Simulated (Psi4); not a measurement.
Single-point calculation of CH6FNSn (part 1 of 2)

The run: single-point calculation of CH6FNSn. Method and program: HF/def2-SVP, UHF, core potentials def2 (Psi4 1.11).

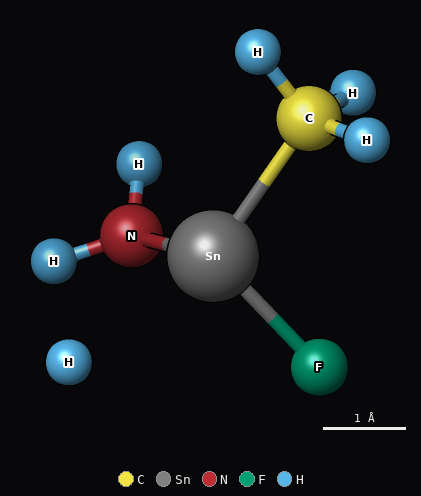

Figure 1. The structure (ball-and-stick view, seen at a tilt). Sticks mark near contacts. Bond lengths as drawn: C–H 1.09 Å, C–Sn 2.12 Å, F–Sn 1.93 Å, H–N 1.01 Å and N–Sn 2.00 Å.

Input (ch6fnsn.dat):
```
memory 1.6 GB

molecule mol {
  0 1
  C     -1.364011     1.111062     1.623564
  Sn    -0.353311    -0.499938     0.685164
  N      1.181489    -1.161038     1.783764
  F     -1.649311    -1.931238     0.724564
  H     -1.532211     0.859562     2.670864
  H     -0.773111     2.024862     1.560764
  H     -2.326011     1.266662     1.136664
  H      0.413300    -0.329300    -2.280300
  H      1.378989    -0.686538     2.651164
  H      2.040889    -1.387838     1.308264
  symmetry c1
}

set basis def2-SVP
set reference uhf
set guess_mix true

set reference uhf
set stability_analysis follow
set max_attempts 5
energy('scf')
set stability_analysis none
set guess read
set guess_mix false

energy_value = energy('scf')
```

Run as:
```bash
psi4 ch6fnsn.dat ch6fnsn.out -n 1
```

The program's output:
```
Psi4 1.11 release

   => Loading Basis Set <=

    Name: DEF2-SVP
    Role: ORBITAL
    Keyword: BASIS

    !!!  WARNING: ECP capability is in beta. Please check occupations closely.  !!!

         ---------------------------------------------------------
                                   SCF
                              UHF Reference
                        1 Threads,   1525 MiB Core
         ---------------------------------------------------------

  ==> Geometry <==

    Molecular point group: c1
    Full point group: C1

    Geometry (in Angstrom), charge = 0, multiplicity = 1:

       Center              X                  Y                   Z               Mass
    ------------   -----------------  -----------------  -----------------  -----------------
         C           -0.929235783296     1.683147514277     0.760848574355    12.000000000000
         SN           0.081464216704     0.072147514277    -0.177551425645   119.902201630000
         N            1.616264216704    -0.588952485723     0.921048574355    14.003074004430
         F           -1.214535783296    -1.359152485723    -0.138151425645    18.998403162730
         H           -1.097435783296     1.431647514277     1.808148574355     1.007825032230
         H           -0.338335783296     2.596947514277     0.698048574355     1.007825032230
         H           -1.891235783296     1.838747514277     0.273948574355     1.007825032230
         H            0.848075216704     0.242785514277    -3.143015425645     1.007825032230
         H            1.813764216704    -0.114452485723     1.788448574355     1.007825032230
         H            2.475664216704    -0.815752485723     0.445548574355     1.007825032230

  Running in c1 symmetry.

  Rotational constants: A =      0.13910  B =      0.12908  C =      0.09082 [cm^-1]
  Rotational constants: A =   4170.09402  B =   3869.63305  C =   2722.57079 [MHz]
  Nuclear repulsion =  212.239256233218697

  Charge       = 0
  Multiplicity = 1
  Electrons    = 50
  Nalpha       = 25
  Nbeta        = 25

  ==> Algorithm <==

  SCF Algorithm Type is DF.
  DIIS enabled.
  MOM disabled.
  Fractional occupation disabled.
  Guess Type is SAD.
  Energy threshold   = 1.00e-06
  Density threshold  = 1.00e-06
  Integral threshold = 1.00e-12

  ==> Primary Basis <==

  Basis Set: DEF2-SVP
    Blend: DEF2-SVP
    Number of shells: 46
    Number of basis functions: 98
    Number of Cartesian functions: 103
    Spherical Harmonics?: true
    Max angular momentum: 2

  Core potential: DEF2-SVP
    Number of shells: 4
    Number of ECP primitives: 18
    Number of ECP core electrons: 28
    Max angular momentum: 3

   => Loading Basis Set <=

    Name: (DEF2-SVP AUX)
    Role: JKFIT
    Keyword: DF_BASIS_SCF

  ==> Integral Setup <==

  DFHelper Memory: AOs need 0.043 GiB; user supplied 1.118 GiB.
  SCF_SUBTYPE=INCORE selected. In-core MEM_DF algorithm will be used.
  Using in-core AOs.

  ==> MemDFJK: Density-Fitted J/K Matrices <==

    J tasked:                   Yes
    K tasked:                   Yes
    wK tasked:                   No
    Memory [MiB]:              1144
    Algorithm:                 Core
    Schwarz Cutoff:           1E-12
    Mask sparsity (%):       2.4781
    Fitting Condition:        1E-10

   => Auxiliary Basis Set <=

  Basis Set: (DEF2-SVP AUX)
    Blend: DEF2-UNIVERSAL-JKFIT
    Number of shells: 157
    Number of basis functions: 555
    Number of Cartesian functions: 704
    Spherical Harmonics?: true
    Max angular momentum: 5

  Minimum eigenvalue in the overlap matrix is 1.3421995385E-02.
  Reciprocal condition number of the overlap matrix is 2.5756877255E-03.
    Using symmetric orthogonalization.

  ==> Pre-Iterations <==

  SCF Guess: Superposition of Atomic Densities via on-the-fly atomic UHF (no occupation information).

   -------------------------
    Irrep   Nso     Nmo
   -------------------------
     A         98      98
   -------------------------
    Total      98      98
   -------------------------

  ==> Iterations <==

                           Total Energy        Delta E     RMS |[F,P]|

   @DF-UHF iter SAD:  -405.70178830489579   -4.05702e+02   0.00000e+00
  Mixing beta HOMO/LUMO orbitals (25,26)
   @DF-UHF iter   1:  -408.11300461592123   -2.41122e+00   6.72108e-03 ADIIS/DIIS
   @DF-UHF iter   2:  -407.93912632030435    1.73878e-01   7.28181e-03 ADIIS/DIIS
   @DF-UHF iter   3:  -408.15482857464144   -2.15702e-01   6.48520e-03 ADIIS/DIIS
   @DF-UHF iter   4:  -408.34075861049007   -1.85930e-01   1.00969e-03 ADIIS/DIIS
   @DF-UHF iter   5:  -408.35905347988199   -1.82949e-02   4.59446e-04 ADIIS/DIIS
   @DF-UHF iter   6:  -408.36580319076302   -6.74971e-03   2.51855e-04 ADIIS/DIIS
   @DF-UHF iter   7:  -408.36794419137175   -2.14100e-03   1.58812e-04 ADIIS/DIIS
   @DF-UHF iter   8:  -408.36864145311756   -6.97262e-04   7.54976e-05 DIIS
   @DF-UHF iter   9:  -408.36880837230387   -1.66919e-04   4.29824e-05 DIIS
   @DF-UHF iter  10:  -408.36886473385181   -5.63615e-05   2.32473e-05 DIIS
   @DF-UHF iter  11:  -408.36888342449697   -1.86906e-05   1.11503e-05 DIIS
   @DF-UHF iter  12:  -408.36888841193723   -4.98744e-06   3.85649e-06 DIIS
   @DF-UHF iter  13:  -408.36888876389065   -3.51953e-07   1.14057e-06 DIIS
   @DF-UHF iter  14:  -408.36888878768195   -2.37913e-08   5.22561e-07 DIIS
  Energy and wave function converged.

    Wavefunction stable under totally symmetric rotations.
    Lowest totally symmetric eigenvalue: 0.130584
    Lowest UHF->UHF stability eigenvalues:
       A 0.130584

    Stability analysis over.

  ==> Post-Iterations <==

   @Spin Contamination Metric:   8.581378796E-01
   @S^2 Expected:                0.000000000E+00
   @S^2 Observed:                8.581378796E-01
   @S   Expected:                0.000000000E+00
   @S   Observed:                0.000000000E+00

    Orbital Energies [Eh]
    ---------------------

    Alpha Occupied:

       1A    -26.200560     2A    -15.544950     3A    -11.246504
       4A     -5.886224     5A     -4.078839     6A     -4.074205
       7A     -4.072409     8A     -1.473612     9A     -1.350526
      10A     -1.344590    11A     -1.340284    12A     -1.339345
      13A     -1.328513    14A     -1.100798    15A     -0.947817
      16A     -0.671620    17A     -0.649077    18A     -0.588590
      19A     -0.584937    20A     -0.574318    21A     -0.569518
      22A     -0.548803    23A     -0.479122    24A     -0.413033
      25A     -0.331050

    Alpha Virtual:

      26A      0.068703    27A      0.125308    28A      0.135640
      29A      0.153663    30A      0.235946    31A      0.243403
      32A      0.250285    33A      0.255825    34A      0.261865
      35A      0.350297    36A      0.425181    37A      0.443554
      38A      0.445647    39A      0.493314    40A      0.530010
      41A      0.574687    42A      0.642347    43A      0.722947
      44A      0.732767    45A      0.796164    46A      0.821391
      47A      0.846315    48A      0.865722    49A      0.889473
      50A      0.909537    51A      0.921759    52A      0.949886
      53A      1.069074    54A      1.086553    55A      1.115686
      56A      1.149899    57A      1.253944    58A      1.453657
      59A      1.479995    60A      1.579963    61A      1.607530
      62A      1.634257    63A      1.657116    64A      1.729201
      65A      1.733155    66A      1.783669    67A      1.786419
      68A      1.811299    69A      1.982599    70A      1.991037
      71A      2.016647    72A      2.019576    73A      2.064980
      74A      2.109328    75A      2.248759    76A      2.254281
      77A      2.454598    78A      2.456598    79A      2.489681
      80A      2.730573    81A      2.733709    82A      2.864234
      83A      2.940475    84A      3.027664    85A      3.069120
      86A      3.254645    87A      3.257403    88A      3.473292
      89A      3.538177    90A      3.540343    91A      3.555871
      92A      3.567769    93A      3.658434    94A      3.717885
      95A     15.246644    96A     15.862979    97A     16.107926
      98A     52.535106

    Beta Occupied:

       1A    -26.197466     2A    -15.541215     3A    -11.242093
       4A     -5.881147     5A     -4.073510     6A     -4.072103
       7A     -4.069336     8A     -1.465863     9A     -1.346520
      10A     -1.338209    11A     -1.336538    12A     -1.336064
      13A     -1.323991    14A     -1.089927    15A     -0.936182
      16A     -0.648355    17A     -0.641891    18A     -0.583865
      19A     -0.575930    20A     -0.567080    21A     -0.560412
      22A     -0.533318    23A     -0.496064    24A     -0.455238
      25A     -0.391804

    Beta Virtual:

      26A      0.028861    27A      0.145732    28A      0.156898
      29A      0.161864    30A      0.240173    31A      0.246343
      32A      0.260446    33A      0.262820    34A      0.266185
      35A      0.356373    36A      0.443628    37A      0.456003
      38A      0.460466    39A      0.521379    40A      0.541557
      41A      0.598803    42A      0.647201    43A      0.659715
      44A      0.732782    45A      0.740626    46A      0.824294
      47A      0.855477    48A      0.869441    49A      0.896642
      50A      0.914686    51A      0.925871    52A      0.962784
      53A      1.076365    54A      1.088083    55A      1.118415
      56A      1.155732    57A      1.263062    58A      1.458538
      59A      1.484623    60A      1.580200    61A      1.589865
      62A      1.605197    63A      1.624655    64A      1.637401
      65A      1.654526    66A      1.697569    67A      1.783630
      68A      1.813629    69A      1.983463    70A      1.992822
      71A      2.017747    72A      2.025093    73A      2.069293
      74A      2.112521    75A      2.254186    76A      2.259153
      77A      2.458845    78A      2.460638    79A      2.494839
      80A      2.734426    81A      2.737959    82A      2.871731
      83A      2.946623    84A      3.030106    85A      3.072419
      86A      3.257447    87A      3.260198    88A      3.476408
      89A      3.540885    90A      3.543252    91A      3.562030
      92A      3.571012    93A      3.663530    94A      3.720548
      95A     15.259337    96A     15.866190    97A     16.110274
      98A     52.537057

    Final Occupation by Irrep:
              A
    DOCC [    25 ]
    SOCC [     0 ]
    NA   [    25 ]
    NB   [    25 ]

  @DF-UHF Final Energy:  -408.36888878768195

   => Energetics <=

    Nuclear Repulsion Energy =            212.2392562332186969
    One-Electron Energy =               -1067.7728765474753345
    Two-Electron Energy =                 447.1647315265746556
    Total Energy =                       -408.3688887876819535

  UHF NO Occupations:
  HONO-2 :   23  A 1.9993231
  HONO-1 :   24  A 1.9983434
  HONO-0 :   25  A 1.3840588
  LUNO+0 :   26  A 0.6159412
  LUNO+1 :   27  A 0.0016566
  LUNO+2 :   28  A 0.0006769
  LUNO+3 :   29  A 0.0002350

Computation Completed

Properties will be evaluated at   0.000000,   0.000000,   0.000000 [a0]

Properties computed using the SCF density matrix

 Multipole Moments:

 ------------------------------------------------------------------------------------
     Multipole            Electronic (a.u.)      Nuclear  (a.u.)        Total (a.u.)
 ------------------------------------------------------------------------------------
```

Cost: the Psi4 run behind this (10 atoms in its input, one SCF iteration) took 5.1 s (wall time) on one thread of AMD EPYC 9R45 (Zen 5). The host was shared, so the time is rough.
